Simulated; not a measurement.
Run report: Mo, single-point calculation

- system: Mo (Im-3m, 1 atom in the cell)
- method: DFT, PBE, PAW with the program's default frozen-core files, scalar-relativistic, no spin polarisation

Its volume is 0.59 times that of the source entry. It belongs to a series of runs on one base structure; here: volume scaled by 0.594, to set the pressure. Figures and captions count atoms from 1; the log counts them from 0 in places.

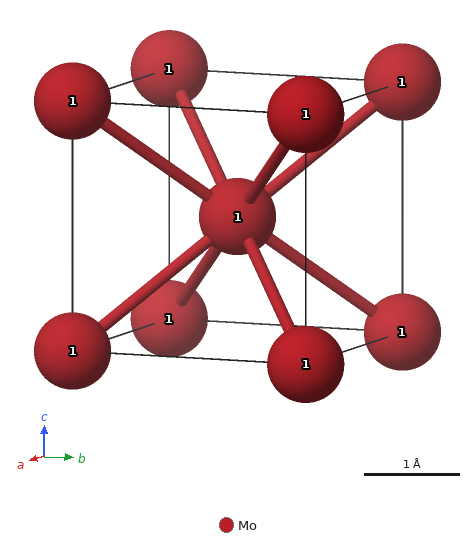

**Figure 1.** The structure as given in the input (ball-and-stick view of the cell 2 times as large as that of the calculation, set on its symmetry axes, seen slightly off an axis; atoms are numbered from 1 in the order of the input). Near neighbours in the crystal (not all of them lie inside the picture): Mo has 8 Mo at 2.30 Å.

Input:
```yaml
crystal:
  lattice:
    - [-1.3286373775, 1.3286373775, 1.3286373775]
    - [1.3286373775, -1.3286373775, 1.3286373775]
    - [1.3286373775, 1.3286373775, -1.3286373775]
  atoms:
    - { symbol: Mo, position: [0.0, 0.0, 0.0] }
kpoints:
  mp_grid: { grid: [20, 20, 20] }
scf:
  occupations: { method: fermi_dirac, width: 0.1 }
hamiltonian:
  xc: pbe
  pseudopotentials: { kind: paw }
output:
  forces: true
  stress: true
  eigenvalues: true
```

Hardware: 1 thread of Intel Xeon @ 2.50GHz (Skylake/Cascade Lake), 32 GiB of memory available, shared host.

Launched with:
```bash
dft run input.yaml --threads 1 --pin off --max-ram 3584MiB --backend cpu --events-out ev --progress --plain --runs-dir out
```

The program's output:
```
Engine: dft, x86_64-unknown-linux-gnu
Pseudopotentials: kind: paw
Pseudopotential: Mo, paw, valence charge 14, recommended cutoff 420 eV (normal), Mo.paw
Functional definition: PBE
  parameter kappa = 0.804
  parameter beta = 0.06672455060314922
  exchange = pbe_x(kappa = kappa, mu = beta*pi^2/3)
  correlation = pbe_c(beta = beta)
Crystal: 1 atoms, lattice volume = 9.382 Å³
Basis set: ecut = 420 eV, 177 PW (Γ), exchange–correlation on 32×32×32 points (8 copies of the dense FFT grid, shifted against one another)
Bands: 11, of which v1, the nominal top of the filled ones, is band 7 counted from 1 (6 counted from 0)
Symmetry: 48 space group operations
Space group: Im-3m (ITA 229), of the structure as read, at distance tolerance 2.1e-5 Å
k-points: 256 of 8000
Non-local potential: Mo, projectors of the file, l = 0: 3, l = 1: 2, l = 2: 2, l = 3: 1
PAW form: soft (Blöchl's): semilocal exchange-correlation on the pseudo side does not see the compensation charge
PAW one-centre angular grid: Mo, 590 points (default); XC on 64 Gauss nodes
Initial density: superposition of atomic densities (neutral atoms: chi_scale 0, normalization atom), corrected by the library's trained network
Initial wavefunctions: pseudopotential atomic-orbital guess
Functional: x = pbe(κ = 0.804, μ = 0.2195149727645171), c = pbe(β = 0.06672455060314922)
SCF iter   1: F=—  HF=-4951.096956 eV  |F-HF|=—  |Δ(HF+E_count)|=         —  Δρ=2.22e-2  dr2=2.52e-2  ethr=1.77e-3  ⟨swp⟩=5.0  Hψ=16923  notcnv=0
preconditioner: auto → none  [metal: Δε(μ)=0.045 eV  Ē_g=28.813 eV  σ=0.100 eV  W_gap=0.11  n_scr=0 (ndim 8)  ℏωp=42.0 eV  f_vac=0.000  D(μ)=0.56/eV (n_scr^D=0)]
SCF iter   2: F=—  HF=-4951.088395 eV  |F-HF|=—  |Δ(HF+E_count)|=   8.56e-3  Δρ=9.08e-3  dr2=2.18e-3  ethr=1.80e-4  ⟨swp⟩=2.6  Hψ=6294  notcnv=0  defer=5
SCF iter   3: F=—  HF=-4951.088678 eV  |F-HF|=—  |Δ(HF+E_count)|=   2.83e-4  Δρ=2.47e-3  dr2=1.25e-4  ethr=1.55e-5  ⟨swp⟩=1.9  Hψ=4057  notcnv=0  defer=5
SCF iter   4: F=—  HF=-4951.088736 eV  |F-HF|=—  |Δ(HF+E_count)|=   5.86e-5  Δρ=6.93e-5  dr2=7.38e-8  ethr=8.91e-7  ⟨swp⟩=1.0  Hψ=2821  notcnv=0  defer=5
SCF iter   5: F=—  HF=-4951.088735 eV  |F-HF|=—  |Δ(HF+E_count)|=   1.58e-6  Δρ=1.51e-5  dr2=3.94e-9  ethr=5.27e-10  ⟨swp⟩=2.0  Hψ=4667  notcnv=0  defer=5
SCF iter   6: F=-4951.088735 eV  HF=-4951.088735 eV  |F-HF|=8.19e-11  |Δ(HF+E_count)|=  5.12e-10  Δρ=3.19e-6  dr2=2.21e-10  ethr=2.82e-11  ⟨swp⟩=1.4  Hψ=8688  notcnv=0
SCF 1 converged in 6 iterations: F = -4951.088735 eV  dr2 = 2.21e-10
  greatest PAW one-centre occupation: 1.000 electrons in one spin orbital (limit 2), on the Mo atom at site 0 (counted from 0), in its partial waves of l = 1
SCF converged after 6 iterations
Free energy (F): -4951.088735 eV
Harris-Foulkes:  -4951.088735 eV  (|F-HF|=8.19e-11)
Internal energy: -4951.070006 eV  (E = F + TS)
E sigma→0 (E₀):  -4951.079370 eV
Entropy (-TS):   -0.018729 eV (-18.729 meV/atom)
Fermi energy:    37.126600 eV
--- Per-component energies (eV) ---
  E_band       = 151.445311
  E_kinetic    = 475.519863
  E_local      = -409.898566  (includes V_loc(G=0)·N_el)
  E_nonlocal   = 151.811712
  E_hartree    = 163.372252
  E_xc         = -192.699410
  E_vxc        = -241.504175  (∫ρ·V_xc dr)
  E_paw        = -3206.534275  (= ΣΔE_a)
  E_vpaw       = -151.228055  (= ΣTr[D̂ρ^β])
  E_aug_tail   = 0.000045  (compensation charges beyond the density's cutoff)
  E_ewald      = -1932.641627
  E_smearing   = -0.018729  (= −TS)
  E_closure    = 0.000000  (closes the sum)
  Σ components = -4951.088735   (vs F -4951.088735, Δ=0.00e0)
--- Forces (eV/Å), atoms counted from 1 ---
  atom   1  Mo     0.00000000     0.00000000     0.00000000
  max |Σ_I F_I| component: 6.27e-32 eV/Å
--- Stress (GPa, compression-positive) ---
      377.433944       0.000000       0.000000
        0.000000     377.433944       0.000000
       -0.000000      -0.000000     377.433944
  P = ⅓ Tr σ = 377.4339 GPa (3774.339 kbar)
--- Band table (eV; the first three rows and the last of 256) ---
  k-point 0: bands = ["-25.8538", "3.7484", "3.7484", "3.7484", "29.4649", "33.9326", "33.9326", "33.9326", "39.2661", "39.2661", "51.4546"]
  k-point 1: bands = ["-25.8168", "3.5800", "3.6991", "3.7448", "29.6740", "33.7942", "33.9162", "34.1406", "39.0001", "39.2526", "51.6538"]
  k-point 2: bands = ["-25.7082", "3.1024", "3.5583", "3.7343", "30.2136", "33.4129", "33.8786", "34.7555", "38.4504", "39.2288", "52.2020"]
  k-point 255: bands = ["-23.0324", "-0.0907", "-0.0907", "-0.0907", "25.9750", "25.9750", "44.5657", "44.5657", "44.5657", "51.3292", "51.3292"]
```

Summary:

```json
{"quantity": "outcome", "value": "converged"}
{"quantity": "space group (tolerance 0.01 Å)", "value": "Im-3m (229)"}
{"quantity": "electrons treated", "value": "14"}
{"quantity": "free energy", "value": "−4951.0887 eV"}
{"quantity": "Fermi energy", "value": "37.127 eV"}
{"quantity": "pressure", "value": "377.43 GPa"}
{"quantity": "largest force (length of the vector)", "value": "under 0.001 eV/Å"}
{"quantity": "wall time", "value": "2.3 s"}
{"quantity": "peak memory", "value": "0.35 GiB"}
```

The cell is under a pressure of 377 GPa at this level, so it is not at its equilibrium volume.
